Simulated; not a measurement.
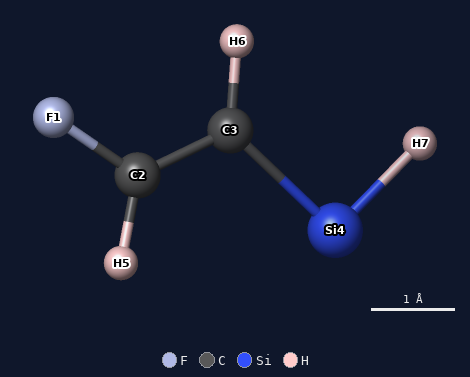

Figure 1. The structure as given in the input (ball-and-stick view, seen at a tilt; atoms are numbered from 1 in the order of the input).

# Two runs on C2H3FSi

System: C2H3FSi.
Method of the first run: RHF-CCSD(T), frozen core/def2-TZVPP.

The geometry comes from this level: PBE0-D4/def2-TZVP. Text and figures count atoms from 1; the logs count them from 0 in places.

## The input, the first run
```yaml
crystal:
  periodic: [false, false, false]
  atoms:
    - {symbol: F, position_ang: [0.051267, -1.735733, 1.431775]}
    - {symbol: C, position_ang: [-0.267540, -0.993229, 0.380013]}
    - {symbol: C, position_ang: [0.226938, 0.225672, 0.159625]}
    - {symbol: Si, position_ang: [-0.385898, 1.050781, -1.391785]}
    - {symbol: H, position_ang: [-0.975728, -1.503553, -0.269170]}
    - {symbol: H, position_ang: [0.929128, 0.625405, 0.886285]}
    - {symbol: H, position_ang: [0.421842, 2.330647, -1.196742]}
basis:
  gaussian: {orbitals: def2-TZVPP}
correlation: {method: ccsd_t}
```

Launched with:
```bash
dft run in.yaml --threads 2 --pin off --events-out ev --progress --plain --max-ram 4352MiB
```

Hardware: 2 threads of Intel Xeon @ 2.50GHz, 11 GiB of memory available, shared host.

## Output (the first run)
```
Functional definition: HF
  exchange = exact_x
  correlation = 0
1076 factors; integrals over basis functions are off by at most 9.9e-4 eV
mean field evaluation 1: about -12673.7762 eV, gradient 3.1e1 eV
mean field evaluation 2: about -12673.9709 eV, gradient 3.1e1 eV
mean field evaluation 4: about -12676.4122 eV, gradient 3.3e0 eV
mean field evaluation 8: about -12676.4670 eV, gradient 2.5e-1 eV
mean field evaluation 16: about -12673.7765 eV, gradient 3.1e1 eV
mean field -12676.46761045 eV, -465.8515922657 hartree, gradient 3.7e-6 eV, S^2 0.000000; 0 other end points of the search recorded, 0 dependent functions left out; unrestricted orbitals would lower it
8 core orbitals not correlated: weight in the atoms' cores, before any rotation towards them, 1.000 or more for the frozen orbitals, at most 0.000 for the correlated occupied ones
reference -12676.46761045 eV, -465.8515922657 hartree; 11, 11 occupied and 158, 158 virtual orbitals, 1076 factors
second order -18.05725672 eV of doubles, -0.00000000 eV of singles
cycle   1  -18.30946004 eV  change   -2.5e-1 eV  update   1.0e-1
cycle   2  -18.80389429 eV  change   -4.9e-1 eV  update   3.6e-2
cycle   3  -18.93545379 eV  change   -1.3e-1 eV  update   2.0e-2
cycle   4  -18.92460772 eV  change    1.1e-2 eV  update   5.9e-3
cycle   5  -18.92166373 eV  change    2.9e-3 eV  update   2.6e-3
cycle   6  -18.92307038 eV  change   -1.4e-3 eV  update   1.0e-3
cycle   7  -18.92312118 eV  change   -5.1e-5 eV  update   4.2e-4
cycle   8  -18.92293790 eV  change    1.8e-4 eV  update   1.7e-4
cycle   9  -18.92299468 eV  change   -5.7e-5 eV  update   6.9e-5
cycle  10  -18.92305016 eV  change   -5.5e-5 eV  update   2.5e-5
cycle  11  -18.92302458 eV  change    2.6e-5 eV  update   1.3e-5
perturbative correction -0.78593912 eV, -0.0288827301 hartree
Total energy: -12696.17657415 eV, -466.5758833225 hartree
```

For the second run the input was changed thus:
```diff
-    - {symbol: F, position_ang: [0.051267, -1.735733, 1.431775]}
-    - {symbol: C, position_ang: [-0.267540, -0.993229, 0.380013]}
-    - {symbol: C, position_ang: [0.226938, 0.225672, 0.159625]}
-    - {symbol: Si, position_ang: [-0.385898, 1.050781, -1.391785]}
-    - {symbol: H, position_ang: [-0.975728, -1.503553, -0.269170]}
-    - {symbol: H, position_ang: [0.929128, 0.625405, 0.886285]}
-    - {symbol: H, position_ang: [0.421842, 2.330647, -1.196742]}
+    - {symbol: F, position_ang: [1.197088, -0.946971, 0.008545]}
+    - {symbol: C, position_ang: [0.296994, 0.053047, 0.120602]}
+    - {symbol: C, position_ang: [-0.089786, 0.401884, 1.351883]}
+    - {symbol: Si, position_ang: [-0.412497, 0.957151, -1.373793]}
+    - {symbol: H, position_ang: [-0.811386, 1.199829, 1.470449]}
+    - {symbol: H, position_ang: [0.294472, -0.087133, 2.241809]}
+    - {symbol: H, position_ang: [0.388482, 0.149259, -2.386476]}
```

Predict how the results change.

With the same method and basis, the second run lies 4.8 kcal/mol higher.

## Output (the second run)
```
Functional definition: HF
  exchange = exact_x
  correlation = 0
1077 factors; integrals over basis functions are off by at most 8.0e-4 eV
mean field evaluation 1: about -12673.6949 eV, gradient 2.8e1 eV
mean field evaluation 2: about -12673.9010 eV, gradient 2.8e1 eV
mean field evaluation 4: about -12676.1757 eV, gradient 3.6e0 eV
mean field evaluation 8: about -12676.2314 eV, gradient 3.2e-1 eV
mean field evaluation 16: about -12676.2322 eV, gradient 2.4e-6 eV
mean field evaluation 32: about -12669.8369 eV, gradient 1.2e0 eV
mean field -12676.23219987 eV, -465.8429410865 hartree, gradient 2.4e-6 eV, S^2 0.000000; 0 other end points of the search recorded, 0 dependent functions left out; unrestricted orbitals would lower it
8 core orbitals not correlated: weight in the atoms' cores, before any rotation towards them, 1.000 or more for the frozen orbitals, at most 0.000 for the correlated occupied ones
reference -12676.23219987 eV, -465.8429410865 hartree; 11, 11 occupied and 158, 158 virtual orbitals, 1077 factors
second order -18.04076591 eV of doubles, -0.00000000 eV of singles
cycle   1  -18.32122484 eV  change   -2.8e-1 eV  update   1.0e-1
cycle   2  -18.82728898 eV  change   -5.1e-1 eV  update   3.7e-2
cycle   3  -18.95974782 eV  change   -1.3e-1 eV  update   2.0e-2
cycle   4  -18.94817612 eV  change    1.2e-2 eV  update   5.8e-3
cycle   5  -18.94685714 eV  change    1.3e-3 eV  update   2.8e-3
cycle   6  -18.94870986 eV  change   -1.9e-3 eV  update   9.0e-4
cycle   7  -18.94841168 eV  change    3.0e-4 eV  update   4.8e-4
cycle   8  -18.94830009 eV  change    1.1e-4 eV  update   1.6e-4
cycle   9  -18.94838915 eV  change   -8.9e-5 eV  update   7.9e-5
cycle  10  -18.94840755 eV  change   -1.8e-5 eV  update   2.7e-5
perturbative correction -0.78616697 eV, -0.0288911032 hartree
Total energy: -12695.96677439 eV, -466.5681733235 hartree
```

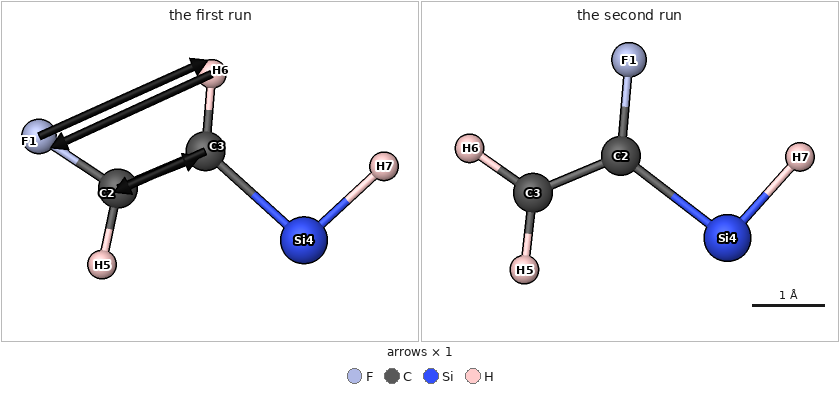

Figure 2. The two input geometries at one scale (ball-and-stick view, seen at a tilt). The black arrows on the first give the shifts of the atoms after the best rigid fit, at true length. The largest move after the best rigid fit is that of F1, 2.62 Å. Largest moves by element: F 2.62 Å, H 2.50 Å, C 1.42 Å, Si 0.06 Å. Among the contacts that change: C3–H5 2.150 → 1.082 Å, C2–H5 1.088 → 2.089 Å, C3–Si4 1.861 → 2.800 Å, C2–Si4 2.708 → 1.885 Å.

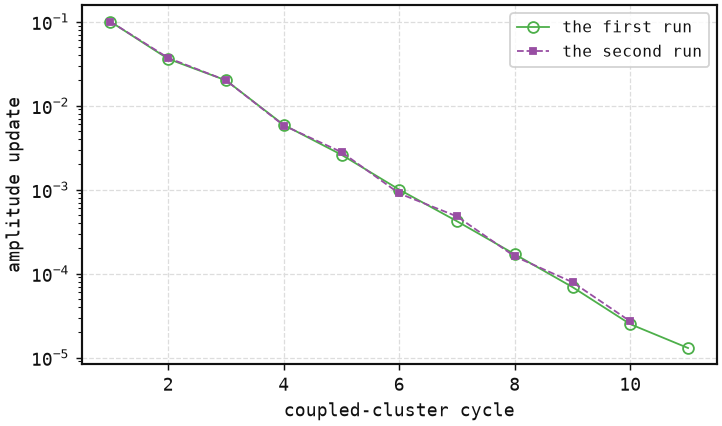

Figure 3. Convergence of the two runs: amplitude update against the coupled-cluster cycle. The first run takes 11 cycles in all, and the second run takes 10.

## The two runs side by side

| quantity | the first run | the second run |
| --- | --- | --- |
| outcome | converged | converged |
| total energy (hartree) | −466.575883 | −466.568173 |
| wall time (shared host) | 47 s | 44 s |
